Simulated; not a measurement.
# SiB2P2C (zincblende [110] superlattice): band gap by G0W0 on PBEsol, part 2 of 2

Aim: the quasiparticle gap of SiB2P2C (zincblende [110] superlattice), starting from PBEsol.

PBEsol, then G0W0 on it, plane waves, PAW. Known limits of the many-body steps: finite bands, screening cutoff and k mesh; no spin-orbit coupling in G0W0.

So far: The structure; Relaxing the structure.

**3. The PBEsol band structure**

Level of this step: DFT, PBEsol, plane waves, PAW; PAW set soft_1.

Levels along a band path and on the mesh show where this functional puts the band edges.

Input file input.yaml:

```yaml
crystal:
  lattice:
    - [3.1626406135, 0.0, 0.0]
    - [0.0, 4.4867471562, -2.1681e-06]
    - [0.0, -4.6631e-06, 9.5214322251]
  atoms:
    - { symbol: B, position: [0.0, -0.0275991581, 0.0738524308] }
    - { symbol: P, position: [0.5, 0.2290313149, 0.0917151119] }
    - { symbol: B, position: [0.5, 0.4808022534, 0.2580866696] }
    - { symbol: P, position: [0.0, 0.7322991948, 0.2491993833] }
    - { symbol: B, position: [0.0, -0.0191977068, 0.4174493907] }
    - { symbol: P, position: [0.5, 0.2322991288, 0.4263365533] }
    - { symbol: B, position: [0.5, 0.472400192, 0.6016838273] }
    - { symbol: P, position: [0.0, 0.7290314443, 0.5838211069] }
    - { symbol: Si, position: [0.0, 0.0493034712, 0.7672996926] }
    - { symbol: C, position: [0.5, 0.2861631318, 0.7520628987] }
    - { symbol: Si, position: [0.5, 0.5493035824, 0.9082366183] }
    - { symbol: C, position: [0.0, 0.7861631513, 0.9234735059] }
kpoints:
  mp_grid: { grid: [8, 6, 4] }
  band_path:
    path:
      - [0.0, 0.0, 0.0]
      - [-0.5, 0.0, 0.0]
      - [-0.5, 0.0, 0.5]
      - [0.0, 0.0, 0.5]
      - [0.0, 0.0, 0.0]
      - [0.0, -0.5, 0.5]
      - [-0.5, -0.5, 0.5]
      - [-0.5, 0.0, 0.0]
      - [-0.5, -0.5, 0.0]
      - [0.0, -0.5, 0.0]
      - [0.0, 0.0, 0.0]
    npoints: 10
hamiltonian:
  xc: pbesol
  pseudopotentials: { kind: paw, paw: { folder: soft_1 }, xc_functional: pbe }
scf:
  occupations: { method: fermi_dirac, width: 0.02 }
  n_extra_bands: 8
output:
  eigenvalues: true
  forces: true
  stress: true
  write_density: true
  write_potential: true
  elf: true
  volumetric_format: npy
```

Command:

```
dft run input.yaml --threads 4 --pin off --max-ram 17510MiB --backend cpu --events-out ev --progress --plain --runs-dir out
```

Numbers of over 12 decimals in the logs are rounded to 6 here.

Output:

```text
Warning: the atoms were moved onto the symmetric positions of the space group found under crystal.symmetry.tolerance 1.0e-5 (fractional; no operation is sought that the atoms, as they stand in a round, miss by more than twice it, and no atom is moved by as much as it), and the run uses the moved positions. Before a round's move an operation carried an atom to 2.97e-6 Å from where it should land, the largest such dist [...]
[...]
Crystal: 12 atoms, lattice volume = 135.109 Å³
Basis set: ecut = 420 eV, 2663 PW (Γ), exchange–correlation on 48×60×128 points (8 copies of the dense FFT grid, shifted against one another)
Bands: 32, of which v1, the nominal top of the filled ones, is band 24 counted from 1 (23 counted from 0)
Symmetry: 4 space group operations
[...]
k-points: 60 of 192 (time reversal used)
[...]
SCF iter   1: F=—  HF=-5316.034661 eV  |F-HF|=—  |Δ(HF+E_count)|=         —  Δρ=9.76e-2  dr2=1.60e1  ethr=3.10e-3  ⟨swp⟩=9.1  Hψ=11384  notcnv=0
[...]
SCF iter   8: F=-5310.897660 eV  HF=-5310.897660 eV  |F-HF|=9.19e-10  |Δ(HF+E_count)|=   1.40e-7  Δρ=3.54e-6  dr2=1.76e-8  ethr=2.08e-10  ⟨swp⟩=20.2  Hψ=17785  notcnv=0
SCF 1 converged in 8 iterations: F = -5310.897660 eV  dr2 = 1.76e-8
[...]
NSCF: frozen V_eff on 101 k-points
SCF converged after 8 iterations
Free energy (F): -5310.897660 eV
[...]
Internal energy: -5310.897660 eV  (E = F + TS)
E sigma→0 (E₀):  -5310.897660 eV
Fermi energy:    10.069308 eV
[...]
--- Forces (eV/Å), atoms counted from 1 ---
  atom   1  B      0.00000000     0.00124914    -0.00368847
  atom   2  P      0.00000000     0.00537909    -0.00104383
  atom   3  B      0.00000000    -0.00378311    -0.00311146
  atom   4  P      0.00000000     0.00200338     0.00727137
  atom   5  B      0.00000000    -0.00378311     0.00311146
  atom   6  P      0.00000000     0.00200338    -0.00727137
  atom   7  B      0.00000000     0.00124914     0.00368847
  atom   8  P      0.00000000     0.00537909     0.00104383
  atom   9  Si     0.00000000     0.00230713     0.00283867
  atom  10  C      0.00000000    -0.00714584    -0.00754115
  atom  11  Si     0.00000000     0.00230713    -0.00283867
  atom  12  C      0.00000000    -0.00714584     0.00754115
  max |Σ_I F_I| component: 1.96e-5 eV/Å
--- Stress (GPa, compression-positive) ---
       -0.111245       0.000000       0.000000
       -0.000000       0.167692       0.000000
        0.000000       0.000000      -0.120800
  P = ⅓ Tr σ = -0.0215 GPa (-0.215 kbar)
--- Band table (eV; the first three rows and the last of 60) ---
  k-point 0: bands = [... 20 lower, 9.0063, 9.3282, 9.5559, 9.6689, 10.5358, 11.2237, 12.2569, 12.4184, ... 4 higher]
  k-point 1: bands = [... 20 lower, 8.8873, 9.1164, 9.2899, 9.6577, 10.8291, 11.4544, 12.0315, 12.9679, ... 4 higher]
  k-point 2: bands = [... 20 lower, 8.3790, 8.8824, 9.2019, 9.6442, 11.0377, 11.4054, 12.9827, 13.0679, ... 4 higher]
  k-point 59: bands = [... 20 lower, 7.1843, 7.1843, 7.3750, 7.3750, 13.2285, 13.2285, 13.7265, 13.7265, ... 4 higher]
```

Elapsed: 16 s, on 4 threads of Arm Neoverse V1, shared host; peak memory 0.61 GiB.

Numbers from this step:

| Item | Value |
| --- | --- |
| pressure | -0.02145 GPa |
| filled bands | 24 |
| gap | 0.7972 eV |
| valence top at | Γ |
| conduction bottom at | D |
| least direct gap | 0.8669 eV |

Over mesh and path the gap is 0.797 eV, from k = Γ to k = (-0.500, 0.000, 0.500). The least direct gap found is 0.867 eV, at k = Γ. The program's warnings for this run: structure snapped to symmetry.

The electronic bands at the labelled points (eV, zero at the top of the highest nominally filled band):

```csv
point,band 21,band 22,band 23,band 24,band 25,band 26,band 27,band 28
Γ,-0.66,-0.34,-0.11,0.00,0.87,1.55,2.59,2.75
Z,-4.21,-4.21,-2.03,-2.03,1.23,1.23,2.33,2.33
D,-3.38,-3.38,-3.23,-3.23,0.80,0.80,1.38,1.38
B,-1.29,-0.79,-0.47,-0.02,1.37,1.74,3.31,3.40
Γ,-0.66,-0.34,-0.11,0.00,0.87,1.55,2.59,2.75
A,-1.81,-1.81,-1.49,-1.49,2.71,2.71,3.23,3.23
E,-2.48,-2.48,-2.29,-2.29,3.56,3.56,4.06,4.06
Z,-4.21,-4.21,-2.03,-2.03,1.23,1.23,2.33,2.33
C2,-1.93,-1.93,-1.74,-1.74,3.25,3.25,4.08,4.08
Y2,-1.94,-1.94,-1.57,-1.57,1.97,1.97,3.45,3.45
Γ,-0.66,-0.34,-0.11,0.00,0.87,1.55,2.59,2.75
```

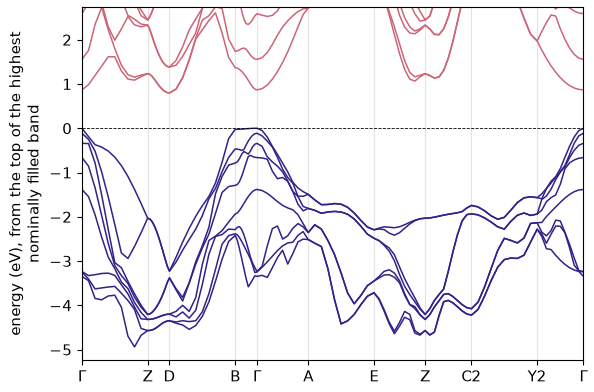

Electronic bands along the path; lines of filled and empty bands in two colours.

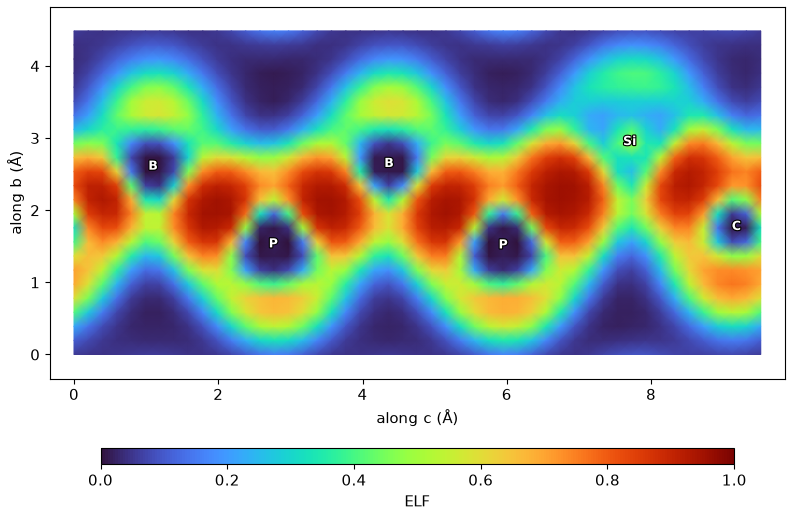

ELF in the cb plane at fractional x = 0.000, with atoms of B and P and Si and C within 0.2 Å of it. It is the smooth field of the valence electrons, not physical close to the nuclei. The map starts off the cell's origin, so that atoms lie inside it.

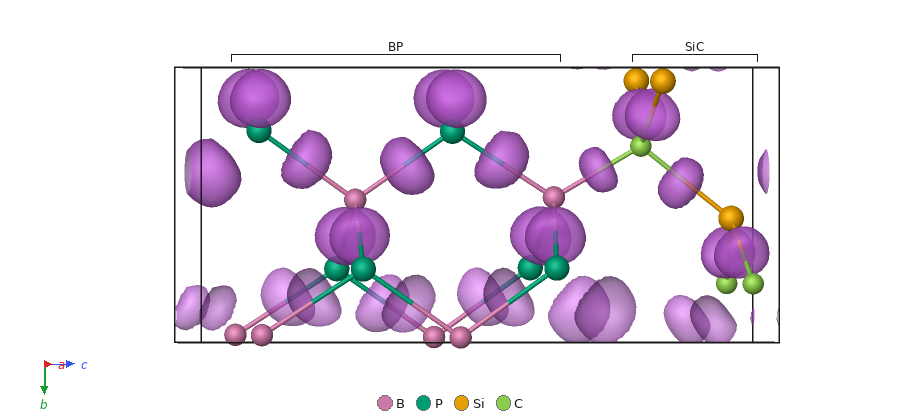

Surface of ELF = 0.85.

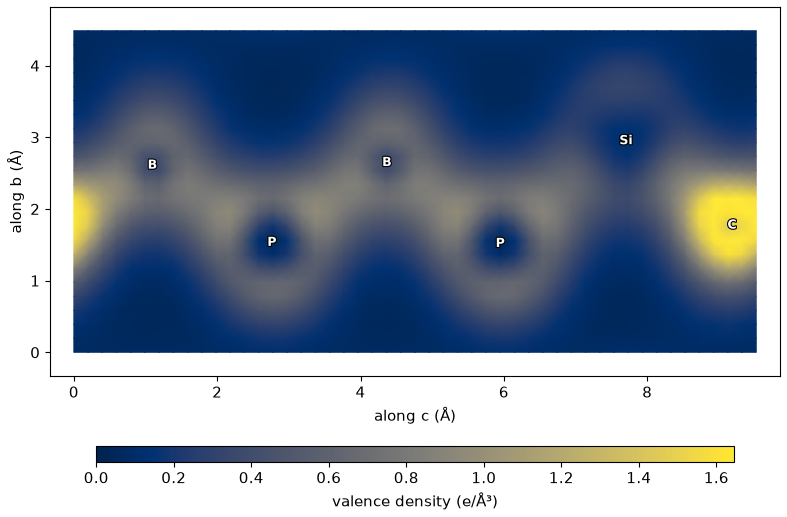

Valence density in the cb plane at fractional x = 0.000, with atoms of B and P and Si and C within 0.2 Å of it. It is the smooth field of the valence electrons, not physical close to the nuclei. The map starts off the cell's origin, so that atoms lie inside it.

**4. One-shot GW**

G0W0 replaces the xc potential by a self-energy built once from the orbitals of the start. Levels are corrected in the window of bands that the input names, at points of the mesh.

This step: G0W0 on PBEsol, plane waves, PAW; PAW set soft_1.

input.yaml, the sections that differ from step 3:

```yaml
kpoints:
  mp_grid: { grid: [4, 4, 2] }
scf:
  occupations: { method: fixed }
gw:
  n_empty_bands: 353
  ecut_chi: 110.0
  qp_bands: [v4, c4]
  qp_kpoints: band_edges
  screening: { model: contour_deformation }
# crystal, hamiltonian: as in step 3
# output: removed
```

Output:

```text
[...]
Crystal: 12 atoms, lattice volume = 135.109 Å³
Basis set: ecut = 420 eV, 2663 PW (Γ)
Bands: 36, of which v1, the nominal top of the filled ones, is band 24 counted from 1 (23 counted from 0)
Symmetry: 4 space group operations
[...]
k-points: 18 of 32 (time reversal used)
[...]
SCF iter   1: F=—  HF=-5315.900580 eV  |F-HF|=—  |Δ(HF+E_count)|=         —  Δρ=9.81e-2  dr2=1.62e1  ethr=3.10e-3  ⟨swp⟩=5.6  Hψ=2834  notcnv=0  defer=168
[...]
SCF iter   8: F=-5310.706928 eV  HF=-5310.706928 eV  |F-HF|=5.10e-9  |Δ(HF+E_count)|=   1.81e-7  Δρ=4.11e-6  dr2=2.53e-8  ethr=2.08e-10  ⟨swp⟩=14.7  Hψ=4033  notcnv=0
SCF 1 converged in 8 iterations: F = -5310.706928 eV  dr2 = 2.53e-8
[...]
G₀W₀ screening: q 1/18
[... further progress lines ...]
SCF converged after 8 iterations
Free energy (F): -5310.706928 eV
[...]
Internal energy: -5310.706928 eV  (E = F + TS)
E sigma→0 (E₀):  -5310.706928 eV
Fermi energy:    9.678005 eV
[...]
--- Band table (eV; the first three rows and the last of 18) ---
  k-point 0: bands = [... 20 lower, 9.0152, 9.3371, 9.5633, 9.6780, 10.5377, 11.2251, 12.2581, 12.4196, ... 8 higher]
  k-point 1: bands = [... 20 lower, 8.3852, 8.8880, 9.2111, 9.6533, 11.0380, 11.4063, 12.9842, 13.0730, ... 8 higher]
  k-point 2: bands = [... 20 lower, 8.4128, 8.6856, 8.6964, 8.7645, 10.8141, 11.9198, 12.4621, 12.8240, ... 8 higher]
  k-point 17: bands = [... 20 lower, 7.1907, 7.1907, 7.3809, 7.3809, 13.2311, 13.2311, 13.7303, 13.7303, ... 8 higher]
--- G₀W₀: contour deformation, 7 samples at zero and on the imaginary axis and 1 off it, 32 q-points, 353 empty bands' worth ---
  eigenvalues of the whole cell's RPA ε∞ on this k-mesh (on a slab, of 1 + 4πα/V) = 8.7831, 8.9496, 10.5955; static W/v taken at q = 0 is 0.103238
  bands read: the sum over 377 bands ends inside a degenerate multiplet in 10 slots, whose members it reads at an even weight; the widest, k=4: bands 377 to 378 (counted from 1) at 1/2 each
  gw.qp_kpoints: band_edges: 10 of 18 stored k-points solved, in 1 pass; an edge of the gap read off the rows below is read off those points alone
    valence top: of the k-points left out ik 8 came nearest to being solved in a further pass, in band 24 (counted from 1, as in the quasiparticle table): it holds the edge there only if its correction is more favourable than any solved in that band by at least 1.130 eV; those differ by 0.156 eV
    conduction bottom: of the k-points left out ik 14 came nearest to being solved in a further pass, in band 25 (counted from 1, as in the quasiparticle table): it holds the edge there only if its correction is more favourable than any solved in that band by at least 0.785 eV; those differ by 0.123 eV
    ik  band        ε_KS         Σx   Σc(E_QP)       V_xc       Z   E_QP_lin       E_QP  E_QP is
     0    21      9.0152   -17.1008     1.6881   -14.9838  0.7850     8.5849     8.5863  root
     0    22      9.3371   -16.8350     1.3872   -15.0692  0.7893     8.9577     8.9586  root
     0    23      9.5633   -16.9511     1.3627   -15.2254  0.7893     9.1994     9.2002  root
     0    24      9.6780   -16.8813     1.4396   -15.0562  0.7886     9.2916     9.2925  root
     0    25     10.5377    -7.2052    -4.1505   -11.7110  0.8063    10.8939    10.8930  root
     0    26     11.2251    -7.3095    -4.3060   -11.9791  0.8021    11.5897    11.5888  root
     0    27     12.2581    -7.1904    -4.5702   -12.1850  0.7987    12.6840    12.6825  root
     0    28     12.4196    -7.2230    -4.6122   -12.2873  0.8011    12.8735    12.8717  root
     1    21      8.3852   -16.9030     1.5996   -14.8886  0.7841     7.9691     7.9704  root
     1    22      8.8880   -16.4535     1.3650   -14.6672  0.7885     8.4655     8.4667  root
     1    23      9.2111   -17.3475     1.7048   -15.2421  0.7856     8.8094     8.8105  root
     1    24      9.6533   -16.7937     1.4163   -14.9894  0.7886     9.2644     9.2653  root
     1    25     11.0380    -7.1174    -4.3638   -11.8674  0.8039    11.4253    11.4242  root
     1    26     11.4063    -7.1838    -4.3925   -11.9542  0.8020    11.7854    11.7843  root
     1    27     12.9842    -7.2880    -4.7200   -12.4510  0.7914    13.4291    13.4272  root
     1    28     13.0730    -7.4777    -4.6308   -12.5673  0.7922    13.5338    13.5318  root
     2    21      8.4128   -17.2854     1.6911   -15.1516  0.7827     7.9686     7.9701  root
     2    22      8.6856   -16.6779     1.5072   -14.7343  0.7870     8.2479     8.2492  root
     2    23      8.6964   -17.1286     1.7918   -14.8901  0.7834     8.2481     8.2496  root
     2    24      8.7645   -16.8919     1.7000   -14.7692  0.7843     8.3405     8.3418  root
     2    25     10.8141    -7.5398    -4.1793   -12.0883  0.8037    11.1843    11.1833  root
     2    26     11.9198    -6.8369    -4.5136   -11.7490  0.8007    12.3196    12.3184  root
     2    27     12.4621    -7.7932    -4.5493   -12.8061  0.7937    12.9274    12.9256  root
     2    28     12.8240    -7.4873    -4.6593   -12.6129  0.7937    13.2923    13.2903  root
     3    21      8.6981   -17.2044     1.8133   -14.9504  0.7836     8.2559     8.2574  root
     3    22      8.7334   -16.7388     1.6662   -14.6509  0.7843     8.3104     8.3117  root
     3    23      8.8157   -17.0628     1.5990   -15.0689  0.7860     8.4197     8.4207  root
     3    24      8.9024   -16.8972     1.5078   -14.9878  0.7868     8.4996     8.5007  root
     3    25     11.5221    -7.1835    -4.4666   -12.0609  0.8015    11.9344    11.9330  root
     3    26     11.7372    -7.4070    -4.4309   -12.2405  0.7994    12.1410    12.1398  root
     3    27     12.9982    -8.1953    -4.6442   -13.3293  0.7898    13.4902    13.4880  root
     3    28     13.3493    -7.6471    -4.8257   -12.9650  0.7876    13.8440    13.8416  root
     4    21      7.7369   -16.9802     1.8771   -14.6272  0.7798     7.2591     7.2610  root
     4    22      7.7369   -16.9802     1.8771   -14.6272  0.7798     7.2591     7.2610  root
     4    23      8.1091   -17.2531     2.0149   -14.7589  0.7800     7.6277     7.6298  root
     4    24      8.1091   -17.2531     2.0149   -14.7589  0.7800     7.6277     7.6298  root
     4    25     11.6439    -7.8791    -4.3109   -12.6058  0.7988    12.0610    12.0597  root
     4    26     11.6439    -7.8791    -4.3109   -12.6058  0.7988    12.0610    12.0597  root
     4    27     13.1241    -8.3475    -4.7590   -13.6127  0.7888    13.6329    13.6304  root
     4    28     13.1241    -8.3475    -4.7590   -13.6127  0.7888    13.6329    13.6304  root
[...]
13    25     10.4683    -7.3049    -4.0616   -11.7115  0.8074    10.8141    10.8134  root
    13    26     10.4683    -7.3049    -4.0616   -11.7115  0.8074    10.8141    10.8134  root
    13    27     11.0557    -7.4825    -4.1583   -11.9926  0.8038    11.4083    11.4075  root
    13    28     11.0557    -7.4825    -4.1583   -11.9926  0.8038    11.4083    11.4075  root
    16    21      7.7447   -17.3313     2.0457   -14.8145  0.7797     7.2716     7.2735  root
    16    22      7.7447   -17.3313     2.0457   -14.8145  0.7797     7.2716     7.2735  root
    16    23      7.9325   -17.3817     1.9902   -14.9404  0.7802     7.4797     7.4814  root
    16    24      7.9325   -17.3817     1.9902   -14.9404  0.7802     7.4797     7.4814  root
    16    25     12.9256    -8.2245    -4.6098   -13.3027  0.7905    13.3960    13.3939  root
    16    26     12.9256    -8.2245    -4.6098   -13.3027  0.7905    13.3960    13.3939  root
    16    27     13.7497    -7.6380    -4.8230   -12.9357  0.7882    14.2266    14.2243  root
    16    28     13.7497    -7.6380    -4.8230   -12.9357  0.7882    14.2266    14.2243  root
```

It took 5.2 min on 4 threads; peak memory 2.2 GiB.

This step gave:

```
bands summed                                    : 377
RPA ε∞ on this mesh (eigenvalues)               : 8.783, 8.950, 10.60
plane waves in the screening matrix             : 367
q-points in the mesh                            : 32
G0W0 gap over the corrected points              : 1.521 eV
k of the valence top                            : 0, 0, 0
k of the conduction bottom                      : -0.5, 0, -0.5
starting gap on the mesh                        : 0.7903 eV
Z at the valence top                            : 0.7886
Z at the conduction bottom                      : 0.8074
least direct G0W0 gap over the corrected points : 1.600 eV
```

Over 10 of 18 irreducible mesh points the G0W0 gap is 1.521 eV, from k = Γ to k = (-0.500, 0.000, -0.500). The PBEsol gap of this run on the mesh is 0.790 eV. The two states that bound the G0W0 gap lie that far apart at the start, so the correction of the gap is 1.521 − 0.790 = +0.731 eV. The start of this run differs from the step before in mesh (8×6×4 and 4×4×2). The program's warnings for this run: structure snapped to symmetry.

Labels follow the order of the start: v1 is the top filled band, c1 the lowest empty one; levels that stay degenerate share a row, the window can cut a multiplet, doubted levels are not marked in this list, bands outside the window were not corrected, and the list may be a part of the corrected levels. Levels before and after the correction, in eV, zero at the valence-band top of each column:

```csv
,conduction bottom,valence top
Kohn-Sham,0.79,0.00
G0W0,1.52,0.00
```

```csv
,level,occupation,energy (eV)
Kohn-Sham,Γ v3,2,-0.341
Kohn-Sham,Γ v2,2,-0.115
Kohn-Sham,Γ v1,2,0.000
Kohn-Sham,Γ c1,0,0.860
Kohn-Sham,Γ c2,0,1.547
Kohn-Sham,Γ c3,0,2.580
Kohn-Sham,(-0.5 0 -0.5) v3,2,-3.382
Kohn-Sham,(-0.5 0 -0.5) v2-v1,2,-3.231
Kohn-Sham,(-0.5 0 -0.5) c1-c2,0,0.790
Kohn-Sham,(-0.5 0 -0.5) c3,0,1.378
G0W0,Γ v3,2,-0.334
G0W0,Γ v2,2,-0.092
G0W0,Γ v1,2,0.000
G0W0,Γ c1,0,1.601
G0W0,Γ c2,0,2.296
G0W0,Γ c3,0,3.390
G0W0,(-0.5 0 -0.5) v3,2,-3.499
G0W0,(-0.5 0 -0.5) v2-v1,2,-3.387
G0W0,(-0.5 0 -0.5) c1-c2,0,1.521
G0W0,(-0.5 0 -0.5) c3,0,2.115
```

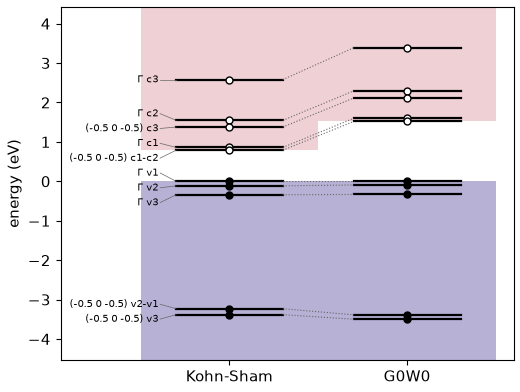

Levels before and after the correction. Shaded: valence and conduction bands. Filled marks are occupied levels, open marks empty ones.

The parts of the quasiparticle energy for the two states that bound the G0W0 gap, in eV on the run's own scale (QP = start + Σx + Σc − Vxc, with Σc at the quasiparticle energy):

```csv
edge,k,band,start,Σx,Σc,Vxc,Z,QP
valence top,Γ,24,9.678,−16.881,1.440,−15.056,0.789,9.293
conduction bottom,"(-0.500, 0.000, -0.500)",25,10.468,−7.305,−4.062,−11.711,0.807,10.813
```

**5. Side by side**

Each gap is the least one over the points named; times are wall times on shared hosts, not benchmarks. A G0W0 time includes the run's own self-consistent start. Rows marked * are further runs, not shown as steps, whose inputs differ from the G0W0 step on the same start in the columns given; solver thresholds can differ too. Symmetry makes (-0.500, 0.000, 0.500) and (-0.500, 0.000, -0.500) one point.

```csv
level,mesh,"files, cutoff","bands summed, screening",points,gap (eV),valence top,conduction bottom,least direct gap (eV),time
PBEsol,8×6×4,"soft_1 PAW, 420 eV",-,mesh and path,0.797,Γ,"(-0.500, 0.000, 0.500)",0.867,16 s
G0W0@PBEsol*,4×4×2,"soft_1 PAW, 420 eV","113, 44 eV",10 of 18 irreducible mesh points,1.226,Γ,"(-0.500, 0.000, -0.500)",1.302,38 s
G0W0@PBEsol,4×4×2,"soft_1 PAW, 420 eV","377, 110 eV",10 of 18 irreducible mesh points,1.521,Γ,"(-0.500, 0.000, -0.500)",1.600,5.2 min
```

**6. What came out**

| Quantity | Value |
| --- | --- |
| PBEsol gap over mesh and path | 0.797 eV, from k = Γ to k = (-0.500, 0.000, 0.500) |
| G0W0@PBEsol gap over 10 of 18 irreducible mesh points | 1.521 eV, from k = Γ to k = (-0.500, 0.000, -0.500) |
| GW settings | 4×4×2 mesh, 353 empty bands, screening to 110 eV, PAW set soft_1 files |
| known limits | finite bands, screening cutoff and k mesh; no spin-orbit coupling in G0W0 |

What this shows: Over 10 of 18 irreducible mesh points the G0W0 gap is 1.521 eV, from k = Γ to k = (-0.500, 0.000, -0.500). The PBEsol gap of this run on the mesh is 0.790 eV. The two states that bound the G0W0 gap lie that far apart at the start, so the correction of the gap is 1.521 − 0.790 = +0.731 eV. The valence state moves by 9.293 − 9.678 = −0.385 eV and the conduction state by 10.813 − 10.468 = +0.345 eV, on the run's own scale; with 113 bands the edge states move by +0.361 and +0.796 eV, so the split between the edges depends on the bands and cutoff. Both edges that PBEsol shows over mesh and path lie at k points where levels were corrected. Levels at other points were not corrected, so a lower G0W0 gap elsewhere in the zone is not ruled out. From 113 bands and 44 eV to 377 bands and 110 eV the gap moves by 1.521 − 1.226 = +0.295 eV; bands and screening cutoff rise together, so their parts are not told apart. Two runs can't test a law of convergence, so the limit is not known. For the G0W0 step: the program's warnings for this run: structure snapped to symmetry. For the further run with 113 bands on the 4×4×2 mesh, the program warns: structure snapped to symmetry. The G0W0 runs are scalar-relativistic. No pair of G0W0 runs that differ in the mesh alone is shown (4×4×2 is a supercell whose nearest images lie 13 Å apart), so the error from the mesh is not known here. G0W0 is shown with one set of atomic data (soft_1 PAW), so the error from the files is not known here.

[Paths, hosts, dates, memory and timing lines, banners, echoed tables and standing remarks are left out of the program output.]

[Logs are printed without paths, hosts, clocks, repeated set-up lines and the standing remarks that a program may print on its own settings, such as how far it seeks lower states.]

[Runs of the session that timed out or met a known fault of the program may be left out.]

[Cells called generated may have been cut or substituted from an entry of the Crystallography Open Database or the Materials Project.]

[Hosts, paths, dates, database ids (printed as entryN), source tags and the programs' standing remarks are cut or masked in the printed files.]

[Where an RPA ε∞ is given, it is that of the G0W0 mesh and is not shown converged in it. Names of k-points follow the symmetry that the program found, which can be lower than the space group named. Band edges on a path are those of the sampled points; other points can move an edge, and change direct to indirect where valleys lie close.]

[Hybrid gaps are those of their k-mesh and are not shown converged in it.]
